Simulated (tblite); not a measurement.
Dissociation calculation, with input and output: B$_{4}$NH$_{5}$

System: B$_{4}$NH$_{5}$ (closo-1-NB4 (H on N)).
Method: GFN2-xTB, R-SCC, ALPB solvent nitromethane (tblite 0.8.0).

The geometry comes from this level: GFN2-xTB.

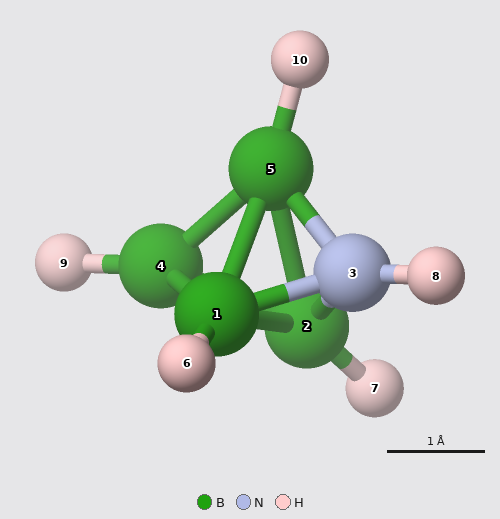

Fig. 1: The structure as given in the input (ball-and-stick view, seen at a tilt; atoms are numbered from 1 in the order of the input). Bond lengths as drawn: B–B 1.64 to 1.81 Å, B–H 1.17 Å, B–N 1.49 Å and H–N 1.01 Å.

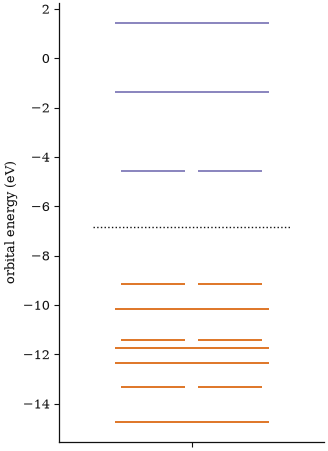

Fig. 2: Orbital energies near the frontier; the dotted line parts filled from empty levels, and levels within 0.02 eV of each other stand side by side. Highest filled −9.15 eV, lowest empty −4.55 eV, 4.60 eV apart.

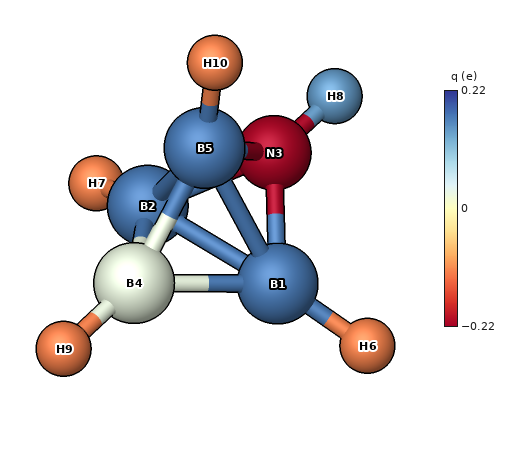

Fig. 3: Mulliken charges, as the colour of each atom (ball-and-stick view, seen at a tilt; atoms are numbered from 1 in the order of the input). By element: B +0.03 to +0.17, N −0.21 and H −0.12 to +0.14 e.

The input that produced these results follows, with the program's output.

Input (calc.py)
```python
"""GFN2-xTB bond snapping energies"""
import json
import numpy as np
from tblite.interface import Calculator
from tblite.interface import symbols_to_numbers

symbols = list(map(str, np.loadtxt("input.xyz", skiprows=2, usecols=0, dtype=str, ndmin=1)))
numbers = np.array(symbols_to_numbers(symbols))
positions = np.loadtxt("input.xyz", skiprows=2, usecols=(1, 2, 3), ndmin=2) / 0.52917721

def run(atoms, charge, uhf):
    tb = Calculator("GFN2-xTB", numbers[atoms], positions[atoms], charge=charge, uhf=uhf)
    tb.set("verbosity", 0)
    tb.add("alpb-solvation", "nitromethane")
    return tb.singlepoint()

res = run(list(range(len(numbers))), 0, 0)
a, b = [0, 1, 2, 3, 4, 5, 7, 8, 9], [6]  # atoms on either side of the bond
channels = [[0, 1, 0, 1], [1, 0, -1, 0]]  # charge and unpaired electrons of a, then of b
print(f"whole molecule: E = {res.get('energy'):.8f} Eh")
print("fragment a:", " ".join(symbols[i] for i in a), "  fragment b:", " ".join(symbols[i] for i in b))
de = []
for qa, na, qb, nb in channels:
    ea, eb = run(a, qa, na).get("energy"), run(b, qb, nb).get("energy")
    de.append(float(ea + eb - res.get("energy")))
    print(f"a({qa:+d}, {na}) + b({qb:+d}, {nb}): E(a) = {ea:.6f}, E(b) = {eb:.6f} Eh, snapping energy {de[-1] * 2625.4996:.3f} kJ/mol")
out = {k: np.asarray(res.get(k)).tolist() for k in ("energy", "gradient", "charges", "dipole", "orbital-energies", "orbital-occupations")}
out.update(symbols=symbols, positions=(positions * 0.529177210903).tolist(), snap=de)
json.dump(out, open("results.json", "w"))
```

File input.xyz
```
10
closo-1-NB4 (H on N)
B      0.107150     0.647170     0.816310
B      0.638070    -0.824110    -0.100910
N      0.625150     0.586390    -0.578760
B     -0.774660    -0.726680     0.717120
B     -0.790710     0.134460    -0.673210
H      0.402700     1.518720     1.538230
H      1.510970    -1.552260    -0.376440
H      1.234340     1.157470    -1.142540
H     -1.481160    -1.389480     1.371010
H     -1.471850     0.448310    -1.570820
```

Run as:
```bash
python calc.py
```

Output
```
whole molecule: E = -10.40397251 Eh
fragment a: B B N B B H H H H   fragment b: H
a(+0, 1) + b(+0, 1): E(a) = -9.800969, E(b) = -0.392279 Eh, snapping energy 553.255 kJ/mol
a(+1, 0) + b(-1, 0): E(a) = -9.465195, E(b) = -0.761077 Eh, snapping energy 466.551 kJ/mol
```

Results in brief

```json
{"quantity": "outcome", "value": "converged"}
{"quantity": "total energy", "value": "−10.403973 hartree"}
{"quantity": "basis functions", "value": "25"}
{"quantity": "largest force", "value": "0.061 eV/Å"}
{"quantity": "HOMO", "value": "−9.15 eV"}
{"quantity": "LUMO", "value": "−4.55 eV"}
{"quantity": "dipole moment", "value": "3.70 D"}
{"quantity": "hardware", "value": "1 thread of Intel Xeon @ 2.50GHz (Skylake/Cascade Lake), 189 GiB of memory available, shared host"}
{"quantity": "peak memory", "value": "0.067 GiB"}
```

Timing: the tblite run behind this (10 atoms in its input) needed 0.41 s of wall time on one thread of Intel Xeon at 2.5 GHz (Skylake/Cascade Lake). The machine was shared, so the time is rough.
